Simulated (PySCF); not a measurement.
C2H4BrFSi2

Input

```
{"job": {"kind": "uv", "xc": "wB97X-D", "basis": "def2-SVPD", "nstates": 8, "ntriplets": 3}, "charge": 0, "multiplicity": 1}
C      2.735764    -0.371667    -0.361020
C      1.623406     0.083711    -0.409684
Si    -0.088573     0.783297    -0.419406
Br     0.080135     2.662499     0.821759
Si    -1.657826    -0.605030     0.543240
F     -1.869233    -1.767907    -0.552668
H      3.711080    -0.765860    -0.329028
H     -0.322840     1.308903    -1.766068
H     -1.221027    -1.303861     1.744241
H     -2.982004    -0.019431     0.706105
```

Command:

```sh
OMP_NUM_THREADS=1 python probes_run.py task.json out
```

Geometry: GFN2-xTB.

These are results of wB97X-D/def2-SVPD, SCF density, gas phase (PySCF 2.14.0), not measurements.

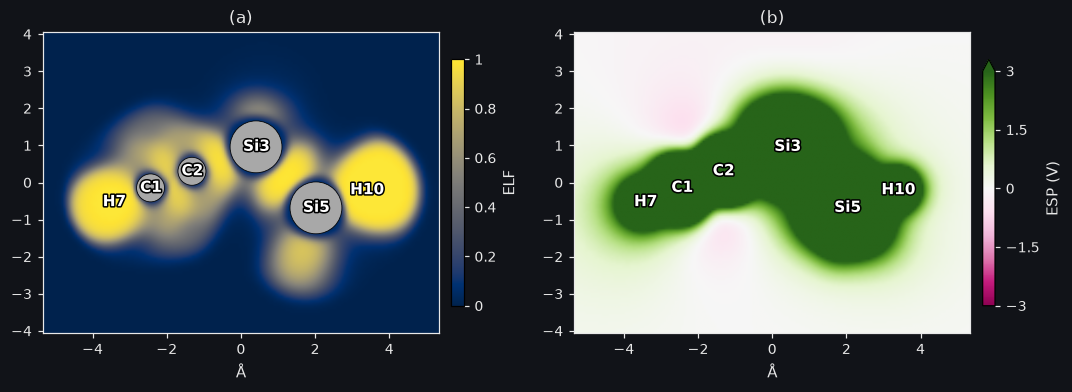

Figure 1. (a) electron localisation function; (b) molecular electrostatic potential on the plane of atoms C2, Si3 and Si5. Grey discs cover the atomic cores in the ELF map.

Q: What do the fields say about this system?

A: Atoms in the plane: C, Si and H.
C–C (1.20 Å): the ELF peaks at about 0.85 between the atoms: a multiple bond.
C–Si (1.85 Å): the ELF peaks at about 0.95 between the atoms: localised, covalent bonding.
Si–Si (2.31 Å): the ELF peaks at about 1 between the atoms, as expected for localised, covalent bonding.
C–H (1.05 Å): the ELF climbs to about 1 towards the hydrogen, as it does in any bond to H: a covalent bond by its length.
Si–H (1.46 Å): the ELF climbs to about 1 towards the hydrogen.
In this plane, outside the dense part of the molecule, the potential is most negative (−0.6 V) near C2.

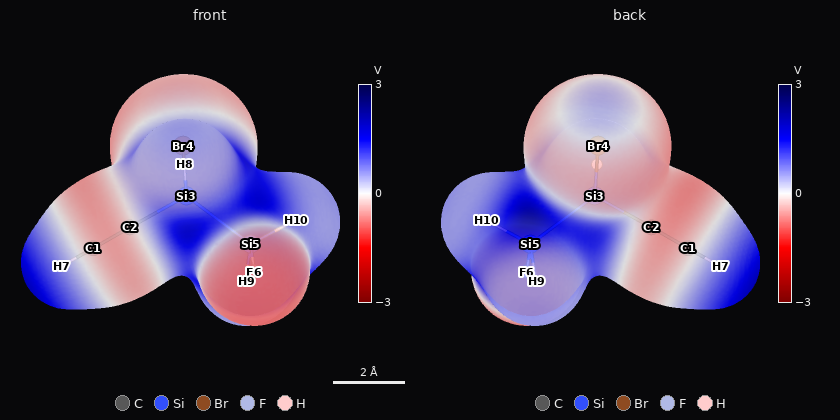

Figure 2. The molecular electrostatic potential painted on the density surface at 0.002 e/bohr³, seen from the front and from behind; red is negative and blue positive.

Q: Which sites attract a positive test charge, and which a negative one?

A: A positive charge is drawn to the negative regions and a negative charge to the positive ones. The most negative region (about −0.9 V) lies over F6, the most positive (about +2.0 V) over Si5. Br4 shows a σ-hole: about +0.4 V at the tip opposite its bond, against about −0.4 V on its flanks.

The TDDFT wB97X-D/def2-SVPD run behind this (10 atoms in its input) needed 69 s on one thread of Arm Neoverse N1, with a peak memory of 0.81 GiB. The host was shared, so the time is rough.
